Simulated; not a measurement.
## Molecular dynamics of CH$_{8}$OSi$_{2}$ (part 1 of 3)

System: CH$_{8}$OSi$_{2}$.
Method: RKS PBE0-D4/def2-SVP.

One setting was made poor on purpose. It belongs to a series of runs on one base structure; here: dynamics from the start. Figures and captions count atoms from 1; the log counts them from 0 in places.

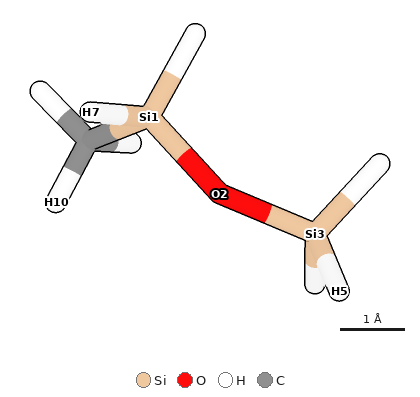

Figure 1. The starting structure (stick view, seen at a tilt; atoms are numbered from 1 in the order of the input). Bond lengths as drawn: C–H 1.10 Å, C–Si 1.87 Å, H–Si 1.49 to 1.50 Å and O–Si 1.65 to 1.66 Å.

### Input
```yaml
crystal:
  periodic: [false, false, false]
  atoms:
    - { symbol: Si, position_ang: [-0.066901, 0.039774, -0.075784] }
    - { symbol: O, position_ang: [-0.353753, -0.114814, 1.553838] }
    - { symbol: Si, position_ang: [-1.408035, -0.549376, 2.750325] }
    - { symbol: H, position_ang: [-2.176445, -1.771361, 2.354368] }
    - { symbol: H, position_ang: [-0.635269, -0.833938, 3.993759] }
    - { symbol: H, position_ang: [-2.376754, 0.558729, 3.018095] }
    - { symbol: H, position_ang: [1.410735, -0.010719, -0.278887] }
    - { symbol: C, position_ang: [-0.757421, 1.654521, -0.712182] }
    - { symbol: H, position_ang: [-1.851074, 1.696033, -0.590618] }
    - { symbol: H, position_ang: [-0.318741, 2.508163, -0.172651] }
    - { symbol: H, position_ang: [-0.52919, 1.773397, -1.783542] }
    - { symbol: H, position_ang: [-0.69805, -1.111209, -0.79732] }
basis:
  gaussian: { orbitals: def2-SVP }
hamiltonian:
  xc: pbe0
  dispersion: d4
md:
  timestep: 2.0
  n_steps: 40
  ensemble: nvt_langevin
  temperature: 700.0
  initial_velocities: maxwell_boltzmann
  seed: 273241
  friction: 0.02
```

Command:
```bash
dft run input.yaml --threads 4 --pin off --max-ram 5120MiB --backend cpu --events-out ev --progress --plain --runs-dir out
```

### What the program printed
```
Engine: dft, aarch64-unknown-linux-gnu
Functional definition: PBE0
  parameter a = 0.25
  parameter kappa = 0.804
  parameter beta = 0.06672455060314922
  exchange = (1 - a)*pbe_x(kappa = kappa, mu = beta*pi^2/3) + a*exact_x
  correlation = pbe_c(beta = beta)
1087 factors; integrals over basis functions are off by at most 3.9e-4 eV
mean field evaluation 1: about -18947.5251 eV, gradient 5.7e1 eV
mean field evaluation 2: about -18940.2530 eV, gradient 8.3e1 eV
mean field evaluation 4: about -18954.0689 eV, gradient 3.1e0 eV
mean field evaluation 8: about -18954.0951 eV, gradient 7.3e-2 eV
mean field -18954.09508955 eV, -696.5501469940 hartree, gradient 1.5e-5 eV, S^2 0.000000; 0 other end points of the search recorded, 0 dependent functions left out
the calculation of the forces begins
reference -18954.09512126 eV, -696.5501481591 hartree; 25, 25 occupied and 79, 79 virtual orbitals, 1087 factors
md step     0: t =     0.00 fs  T =   641.7 K  F+E_penalty+E_count = -18954.29473286 eV  E_kin = 0.995302 eV  (24 SCF iters)
these checks for a lower state are left out or cut short: starts, cluster_reference, orbital_swaps, neighbouring_geometries, increment
1087 factors; integrals over basis functions are off by at most 4.7e-4 eV
mean field evaluation 16: about -18953.7959 eV, gradient 4.5e0 eV
mean field -18953.86025720 eV, -696.5415170642 hartree, gradient 5.3e-5 eV, S^2 0.000000; 0 other end points of the search recorded, 0 dependent functions left out
[... from here on the field's lines of each further geometry are left out, up to the last ...]
md step     1: t =     2.00 fs  T =   563.0 K  F+E_penalty+E_count = -18954.06058868 eV  E_kin = 0.873233 eV  (23 SCF iters, 5 dispersion substeps)
md step     2: t =     4.00 fs  T =   348.4 K  F+E_penalty+E_count = -18953.75815172 eV  E_kin = 0.540412 eV  (24 SCF iters, 5 dispersion substeps)
md step     3: t =     6.00 fs  T =   319.0 K  F+E_penalty+E_count = -18953.62423118 eV  E_kin = 0.494879 eV  (24 SCF iters, 5 dispersion substeps)
md step     4: t =     8.00 fs  T =   390.9 K  F+E_penalty+E_count = -18953.68688211 eV  E_kin = 0.606386 eV  (23 SCF iters, 5 dispersion substeps)
md step     5: t =    10.00 fs  T =   386.1 K  F+E_penalty+E_count = -18953.60127057 eV  E_kin = 0.598889 eV  (23 SCF iters, 5 dispersion substeps)
md step     6: t =    12.00 fs  T =   340.1 K  F+E_penalty+E_count = -18953.52711082 eV  E_kin = 0.527582 eV  (23 SCF iters, 5 dispersion substeps)
md step     7: t =    14.00 fs  T =   502.3 K  F+E_penalty+E_count = -18953.71985477 eV  E_kin = 0.779079 eV  (23 SCF iters, 5 dispersion substeps)
md step     8: t =    16.00 fs  T =   488.6 K  F+E_penalty+E_count = -18953.65470316 eV  E_kin = 0.757825 eV  (23 SCF iters, 5 dispersion substeps)
md step     9: t =    18.00 fs  T =   471.0 K  F+E_penalty+E_count = -18953.53847743 eV  E_kin = 0.730577 eV  (23 SCF iters, 5 dispersion substeps)
md step    10: t =    20.00 fs  T =   500.4 K  F+E_penalty+E_count = -18953.61148714 eV  E_kin = 0.776147 eV  (23 SCF iters, 5 dispersion substeps)
md step    11: t =    22.00 fs  T =   697.6 K  F+E_penalty+E_count = -18953.87265652 eV  E_kin = 1.082009 eV  (23 SCF iters, 5 dispersion substeps)
md step    12: t =    24.00 fs  T =   568.9 K  F+E_penalty+E_count = -18953.77763870 eV  E_kin = 0.882482 eV  (24 SCF iters, 5 dispersion substeps)
md step    13: t =    26.00 fs  T =   437.4 K  F+E_penalty+E_count = -18953.63088214 eV  E_kin = 0.678441 eV  (24 SCF iters, 5 dispersion substeps)
md step    14: t =    28.00 fs  T =   425.2 K  F+E_penalty+E_count = -18953.63694737 eV  E_kin = 0.659541 eV  (23 SCF iters, 5 dispersion substeps)
md step    15: t =    30.00 fs  T =   449.6 K  F+E_penalty+E_count = -18953.68053260 eV  E_kin = 0.697422 eV  (23 SCF iters, 5 dispersion substeps)
md step    16: t =    32.00 fs  T =   468.7 K  F+E_penalty+E_count = -18953.71114324 eV  E_kin = 0.727077 eV  (23 SCF iters, 5 dispersion substeps)
md step    17: t =    34.00 fs  T =   639.5 K  F+E_penalty+E_count = -18953.70516591 eV  E_kin = 0.991885 eV  (24 SCF iters, 5 dispersion substeps)
md step    18: t =    36.00 fs  T =   637.1 K  F+E_penalty+E_count = -18953.78365931 eV  E_kin = 0.988283 eV  (23 SCF iters, 5 dispersion substeps)
md step    19: t =    38.00 fs  T =   647.6 K  F+E_penalty+E_count = -18953.74499995 eV  E_kin = 1.004512 eV  (23 SCF iters, 5 dispersion substeps)
md step    20: t =    40.00 fs  T =   562.5 K  F+E_penalty+E_count = -18953.64228244 eV  E_kin = 0.872563 eV  (25 SCF iters, 5 dispersion substeps)
md step    21: t =    42.00 fs  T =   525.2 K  F+E_penalty+E_count = -18953.53201534 eV  E_kin = 0.814685 eV  (24 SCF iters, 5 dispersion substeps)
md step    22: t =    44.00 fs  T =   587.9 K  F+E_penalty+E_count = -18953.51962322 eV  E_kin = 0.911836 eV  (23 SCF iters, 5 dispersion substeps)
md step    23: t =    46.00 fs  T =   571.5 K  F+E_penalty+E_count = -18953.62543070 eV  E_kin = 0.886531 eV  (23 SCF iters, 5 dispersion substeps)
md step    24: t =    48.00 fs  T =   563.6 K  F+E_penalty+E_count = -18953.64550391 eV  E_kin = 0.874254 eV  (23 SCF iters, 5 dispersion substeps)
md step    25: t =    50.00 fs  T =   498.8 K  F+E_penalty+E_count = -18953.53837345 eV  E_kin = 0.773752 eV  (23 SCF iters, 5 dispersion substeps)
md step    26: t =    52.00 fs  T =   414.7 K  F+E_penalty+E_count = -18953.45251630 eV  E_kin = 0.643248 eV  (23 SCF iters, 5 dispersion substeps)
md step    27: t =    54.00 fs  T =   462.7 K  F+E_penalty+E_count = -18953.58564356 eV  E_kin = 0.717665 eV  (24 SCF iters, 5 dispersion substeps)
md step    28: t =    56.00 fs  T =   527.5 K  F+E_penalty+E_count = -18953.73772270 eV  E_kin = 0.818249 eV  (23 SCF iters, 5 dispersion substeps)
md step    29: t =    58.00 fs  T =   618.0 K  F+E_penalty+E_count = -18953.78133518 eV  E_kin = 0.958594 eV  (23 SCF iters, 5 dispersion substeps)
md step    30: t =    60.00 fs  T =   581.7 K  F+E_penalty+E_count = -18953.84273194 eV  E_kin = 0.902358 eV  (23 SCF iters, 5 dispersion substeps)
md step    31: t =    62.00 fs  T =   492.0 K  F+E_penalty+E_count = -18953.78688349 eV  E_kin = 0.763084 eV  (23 SCF iters, 5 dispersion substeps)
md step    32: t =    64.00 fs  T =   524.1 K  F+E_penalty+E_count = -18953.71443376 eV  E_kin = 0.812979 eV  (23 SCF iters, 5 dispersion substeps)
md step    33: t =    66.00 fs  T =   580.0 K  F+E_penalty+E_count = -18953.78372178 eV  E_kin = 0.899640 eV  (23 SCF iters, 5 dispersion substeps)
md step    34: t =    68.00 fs  T =   561.5 K  F+E_penalty+E_count = -18953.90506091 eV  E_kin = 0.870957 eV  (23 SCF iters, 5 dispersion substeps)
md step    35: t =    70.00 fs  T =   563.8 K  F+E_penalty+E_count = -18953.96215029 eV  E_kin = 0.874518 eV  (23 SCF iters, 5 dispersion substeps)
md step    36: t =    72.00 fs  T =   499.8 K  F+E_penalty+E_count = -18953.90045784 eV  E_kin = 0.775278 eV  (23 SCF iters, 5 dispersion substeps)
md step    37: t =    74.00 fs  T =   572.8 K  F+E_penalty+E_count = -18953.90509930 eV  E_kin = 0.888522 eV  (23 SCF iters, 5 dispersion substeps)
md step    38: t =    76.00 fs  T =   555.8 K  F+E_penalty+E_count = -18953.92452653 eV  E_kin = 0.862101 eV  (23 SCF iters, 5 dispersion substeps)
md step    39: t =    78.00 fs  T =   540.5 K  F+E_penalty+E_count = -18953.89065576 eV  E_kin = 0.838404 eV  (24 SCF iters, 5 dispersion substeps)
the calculation of the forces begins
reference -18953.71954239 eV, -696.5363458903 hartree; 25, 25 occupied and 79, 79 virtual orbitals, 1087 factors
1087 factors; integrals over basis functions are off by at most 4.5e-4 eV
mean field -18953.71951097 eV, -696.5363447355 hartree, gradient 5.8e-5 eV, S^2 0.000000; 1 other end points of the search recorded, 0 dependent functions left out
the calculation of the forces begins
reference -18953.71954239 eV, -696.5363458903 hartree; 25, 25 occupied and 79, 79 virtual orbitals, 1087 factors
md step    40: t =    80.00 fs  T =   593.7 K  F+E_penalty+E_count = -18953.92185925 eV  E_kin = 0.920955 eV  (25 SCF iters, 5 dispersion substeps)
```

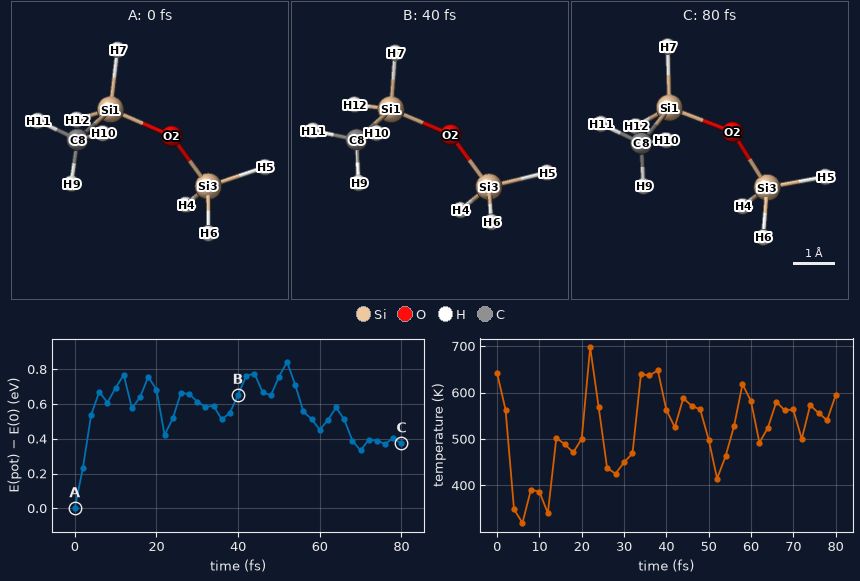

Figure 2. Frames of the molecular dynamics (ball-and-stick, seen at a tilt) above the curves, on which the letters mark them. The trajectory kept here has 41 frames over 80 fs. The temperature starts at 642 K, ranges from 319 to 698 K and averages 543 K over the second half. The potential energy ends 0.373 eV above its first value. After an unweighted best fit of the last frame on the first, the root-mean-square displacement is 0.18 Å, and H9 has moved furthest (0.36 Å).

```
Total energy: -18953.92189068 eV, -696.5437820527 hartree
Atom 0 at    -0.208035    -0.460868    -0.040853 Å, force    -0.466039     0.404124     0.337451 eV/Å
Atom 1 at    -0.232214    -0.478871     1.644349 Å, force    -0.697987    -0.164286     0.893729 eV/Å
Atom 2 at    -1.309043    -0.496156     2.977336 Å, force    -0.199373     0.351452    -1.571855 eV/Å
Atom 3 at    -2.429428    -1.484873     2.714088 Å, force     0.445487     0.057797     0.110099 eV/Å
Atom 4 at    -0.602575    -0.744679     4.232876 Å, force     0.417549    -0.323032     0.278995 eV/Å
Atom 5 at    -2.045467     0.814303     3.214773 Å, force     0.383626    -0.192114    -0.325648 eV/Å
Atom 6 at     1.110912    -0.941967    -0.619946 Å, force    -0.373879     0.027730     0.385449 eV/Å
Atom 7 at    -0.606454     1.330811    -0.550779 Å, force     0.241673    -1.018035    -0.015671 eV/Å
Atom 8 at    -1.626008     1.420969    -0.095170 Å, force     0.303140     0.418929    -0.961443 eV/Å
Atom 9 at     0.035197     2.115410    -0.111367 Å, force     0.033621    -0.309357     0.003726 eV/Å
Atom 10 at    -0.488640     1.354609    -1.670316 Å, force    -0.776655     0.339250     0.755096 eV/Å
Atom 11 at    -1.370116    -1.362194    -0.521280 Å, force     0.688838     0.407541     0.110072 eV/Å
Dipole moment:    -0.037993     0.073249    -0.064156 e Å
```

### Trajectory as extended XYZ (Å, eV, eV/Å), 37 of the 41 frames kept, from step=0 to step=40
```
12
Properties=species:S:1:pos:R:3:forces:R:3 step=0 time_fs=0.0 energy=-18954.29473 temperature=641.7
Si   -0.0669    0.0398   -0.0758    0.0010   0.0047  -0.0045
O    -0.3538   -0.1148    1.5538   -0.0109  -0.0007   0.0060
Si   -1.4080   -0.5494    2.7503   -0.0022  -0.0053   0.0065
H    -2.1764   -1.7714    2.3544    0.0077   0.0160   0.0037
H    -0.6353   -0.8339    3.9938   -0.0101   0.0053  -0.0122
H    -2.3768    0.5587    3.0181    0.0127  -0.0156  -0.0029
H     1.4107   -0.0107   -0.2789   -0.0029  -0.0037   0.0000
C    -0.7574    1.6545   -0.7122   -0.0011  -0.0001   0.0006
H    -1.8511    1.6960   -0.5906    0.0040  -0.0004   0.0011
H    -0.3187    2.5082   -0.1727   -0.0008  -0.0040  -0.0007
H    -0.5292    1.7734   -1.7835   -0.0013  -0.0002  -0.0004
H    -0.6980   -1.1112   -0.7973    0.0040   0.0039   0.0027
12
Properties=species:S:1:pos:R:3:forces:R:3 step=1 time_fs=2.0 energy=-18954.06059 temperature=563.0
Si   -0.0718    0.0298   -0.0716   -0.3272   0.4464  -0.9018
O    -0.3614   -0.1168    1.5429   -0.0358  -0.1177   0.1012
Si   -1.3990   -0.5476    2.7540   -0.8967   0.5723  -0.3479
H    -2.1805   -1.7978    2.3142    0.2833   0.6156   0.3691
H    -0.5597   -0.7542    3.9328    0.1532  -0.3263   0.5141
H    -2.3415    0.6533    3.0880    0.4519  -0.9163  -0.3064
H     1.3851    0.0191   -0.3139    0.3017  -0.1868   0.0646
C    -0.7676    1.6617   -0.7027    0.4794   0.3374  -1.0845
H    -1.8793    1.6179   -0.5459    0.7298   0.5240  -0.1956
H    -0.2603    2.5383   -0.2221   -0.6829  -0.4888   0.1281
H    -0.5071    1.8261   -1.8165   -0.6414  -0.5284   1.3414
H    -0.7471   -1.0671   -0.8696    0.1847   0.0686   0.3176
12
Properties=species:S:1:pos:R:3:forces:R:3 step=2 time_fs=4.0 energy=-18953.75815 temperature=348.4
Si   -0.0781    0.0218   -0.0685   -0.8967   0.7381  -1.7666
O    -0.3678   -0.1207    1.5338   -0.0114  -0.1608   0.1412
Si   -1.3906   -0.5434    2.7563   -1.1503   0.7822  -0.3116
H    -2.1641   -1.8188    2.2867    0.3723   0.9401   0.6060
H    -0.5020   -0.6886    3.8964    0.2121  -0.5280   0.7228
H    -2.2941    0.7149    3.1525    0.5003  -1.3378  -0.5423
H     1.3520    0.0355   -0.3505    0.7111  -0.3164   0.0906
C    -0.7793    1.6737   -0.6991    0.6187  -0.2146  -0.4791
H    -1.8852    1.5692   -0.4996    0.8350   0.9067  -0.2978
H    -0.2240    2.5456   -0.2738   -0.8900  -0.3579   0.5508
H    -0.5231    1.8524   -1.7862   -0.7138  -0.6821   0.5926
H    -0.7954   -1.0356   -0.9370    0.4127   0.2304   0.6932
12
Properties=species:S:1:pos:R:3:forces:R:3 step=3 time_fs=6.0 energy=-18953.62423 temperature=319.0
Si   -0.0834    0.0146   -0.0641   -1.0031   1.2179  -2.3652
O    -0.3685   -0.1265    1.5254   -0.1183  -0.1778   0.4328
Si   -1.3852   -0.5390    2.7593   -0.3826   0.7362   0.1483
H    -2.1269   -1.8218    2.2885    0.2249   0.8926   0.6411
H    -0.4402   -0.6480    3.8880   -0.0844  -0.5954   0.4193
H    -2.2330    0.7213    3.2030    0.2352  -1.2356  -0.6356
H     1.3332    0.0247   -0.3845    0.8426  -0.3539   0.1263
C    -0.7942    1.6847   -0.7032    0.9173  -0.8479   1.7574
H    -1.8637    1.5608   -0.4473    0.1316   0.9429  -0.2952
H    -0.2315    2.5590   -0.3094   -0.7770  -0.2262   0.8080
H    -0.5707    1.8496   -1.7280   -0.3678  -0.4449  -1.7639
H    -0.8194   -1.0015   -0.9589    0.3815   0.0923   0.7268
12
Properties=species:S:1:pos:R:3:forces:R:3 step=4 time_fs=8.0 energy=-18953.68688 temperature=390.9
Si   -0.0909    0.0079   -0.0613    0.1497   1.9827  -2.6495
O    -0.3634   -0.1345    1.5146   -0.4546  -0.2426   1.1197
Si   -1.3844   -0.5363    2.7646    1.3637   0.3618   0.4198
H    -2.0850   -1.8005    2.3170   -0.1348   0.4288   0.4792
H    -0.3797   -0.6304    3.8940   -0.5039  -0.6145  -0.0385
H    -2.1510    0.6694    3.2328   -0.4862  -0.3595  -0.4368
H     1.3569    0.0026   -0.4104    0.1491  -0.3293   0.2855
C    -0.8041    1.6932   -0.7035    1.6957  -0.8735   1.4887
H    -1.8317    1.5810   -0.3948   -0.8971   0.7179  -0.1687
H    -0.2784    2.5874   -0.3227   -0.4275  -0.1763   0.7395
H    -0.6291    1.8364   -1.7453   -0.4250  -0.4222  -1.4944
H    -0.8148   -0.9589   -0.9333   -0.0292  -0.4733   0.2554
```

Run time: the PBE0-D4/def2-SVP dynamics run behind this (12 atoms in its input) took 47 s (wall time) on 4 threads of Arm Neoverse V2, with a peak memory of 0.21 GiB. The host was shared with other jobs. The program was a development build.
